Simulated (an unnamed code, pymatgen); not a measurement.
# MgMn2Al2: how the pattern answers the Al site 2 moved along a free direction

Space group I4/mmm (no. 139), a = 3.8640 Å, c = 11.4939 Å.

```csv
site,atom,x,y,z
4d,Mn,0,1/2,1/4
4e,Al,1/2,1/2,0.1109
2a,Mg,0,0,0
```

The structure is made up (other elements in a known structure type) and was relaxed with DFT (PBE) in that symmetry; it need not be stable.

Simulated with pymatgen: kinematic powder X-ray diffraction, neutral independent atoms without anomalous dispersion, Lorentz-polarisation factor of an unpolarised beam without monochromator; isotropic B of 1.15 Å² (Mn), 1.2 Å² (Al) and 1.26 Å² (Mg).

Radiation: X-rays of λ = 0.7293 Å; lines of intensity 0.1 or more. Sites are counted in the order of the table. The series: the Al site 2 moved along a free direction, symmetry kept. The site goes to (0.5000, 0.5000, 0.1087); (0.5000, 0.5000, 0.1019) at the smallest and largest shift.

The cell is held, so positions stay and only intensities move (strongest line of each pattern = 100).

| 2θ (°) | hkl | shift (Å) = 0 | 0.0259 | 0.1036 |
| --- | --- | --- | --- | --- |
| 7.28 | 002 | 59.8 | 56.2 | 46.6 |
| 11.43 | 101 | 3.6 | 3.7 | 4.2 |
| 14.58 | 004 | 13.6 | 13.7 | 14.2 |
| 15.34 | 110 | 3.3 | 3.2 | 3.0 |
| 15.40 | 103 | 16.8 | 15.2 | 11.0 |
| 17.00 | 112 | 100.0 | 100.0 | 100.0 |
| 21.23 | 114 | 43.3 | 41.8 | 36.9 |
| 21.27 | 105 | 13.6 | 13.7 | 13.6 |
| 21.76 | 200 | 39.2 | 38.5 | 36.3 |
| 21.95 | 006 | 6.7 | 7.0 | 7.8 |
| 22.97 | 202 | 10.3 | 9.7 | 8.1 |
| 24.64 | 211 | 0.7 | 0.8 | 0.8 |
| 26.29 | 204 | 8.0 | 8.1 | 8.4 |
| 26.77 | 213 | 5.9 | 5.4 | 3.9 |
| 26.89 | 116 | 12.1 | 11.0 | 8.4 |
| 27.93 | 107 | 0.2 | 0.4 | 1.2 |
| 29.41 | 008 | 5.8 | 5.5 | 4.2 |
| 30.61 | 215 | 7.8 | 7.8 | 7.8 |
| 30.96 | 220 | 11.0 | 10.8 | 10.2 |
| 31.10 | 206 | 7.5 | 7.8 | 8.8 |
| 31.85 | 222 | 2.9 | 2.8 | 2.3 |
| 33.10 | 301 | 0.1 | 0.1 | 0.2 |
| 33.33 | 118 | 0.7 | 0.9 | 1.6 |
| 34.38 | 224 | 2.6 | 2.6 | 2.8 |
| 34.73 | 310 | 0.3 | 0.3 | 0.3 |
| 34.76 | 303 | 1.1 | 1.0 | 0.7 |
| 35.00 | 109 | 0.3 | 0.3 | 0.2 |
| 35.53 | 312 | 14.2 | 14.2 | 14.2 |
| 35.68 | 217 | 0.2 | 0.3 | 0.9 |
| 36.88 | 208 | 9.0 | 8.4 | 6.5 |
| 36.99 | 0 0 10 | 0.1 | <0.1 | <0.1 |
| 37.84 | 314 | 9.5 | 9.2 | 8.1 |
| 37.87 | 305 | 1.6 | 1.6 | 1.6 |
| 38.28 | 226 | 3.1 | 3.2 | 3.6 |
| 39.97 | 321 | 0.1 | 0.1 | 0.1 |

Among lines that reach an intensity of 2 and stay in both lists, at shift (Å) = 0.1036 206 rises most in proportion (7.5 to 8.8) and 103 falls most (16.8 to 11.0). Each list is scaled to its own strongest line, so a change of that line moves all others; ratios of lines are what counts.

Q: Read shift (Å) from I(206) = 8.19, I(103) = 13.75.

The ratio I(206)/I(103) runs 0.444 at 0, 0.514 at 0.0259, 0.798 at 0.1036. The sample's 0.596 interpolates to 0.052 on a logarithmic scale of the ratio; the value used was 0.0518.

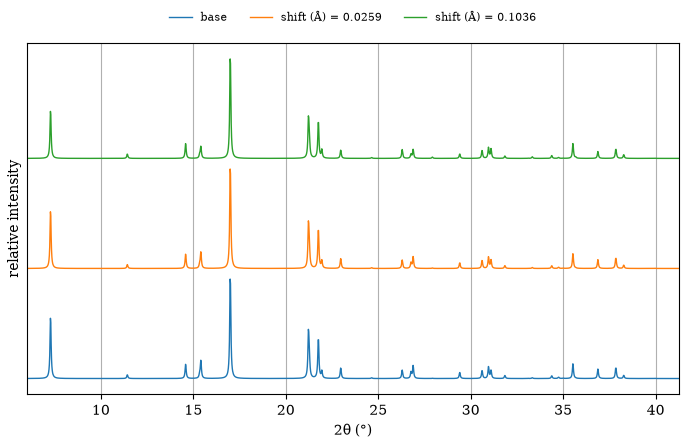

The series, stacked from the base upward.

Wall times in the study that this comes from, which may hold more runs than are used here (MgMn2Al2), all on 4 threads of AMD EPYC 9B45 (Zen 5), shared host:

| program | run | level | atoms | k-mesh | cutoff | runs | wall time |
| --- | --- | --- | --- | --- | --- | --- | --- |
| pymatgen | X-ray powder pattern | – | – | – | – | 4 | 0.85 to 0.91 s each |
| unnamed code | cell relaxation | PBE, spin-polarised | 5 | 9×9×9 | 420 eV | 1 | 20 s |

[Logs are printed without paths, hosts, clocks, repeated set-up lines and the standing remarks that a program may print on its own settings, such as how far it seeks lower states.]

[A formula made up here can match a known compound.]
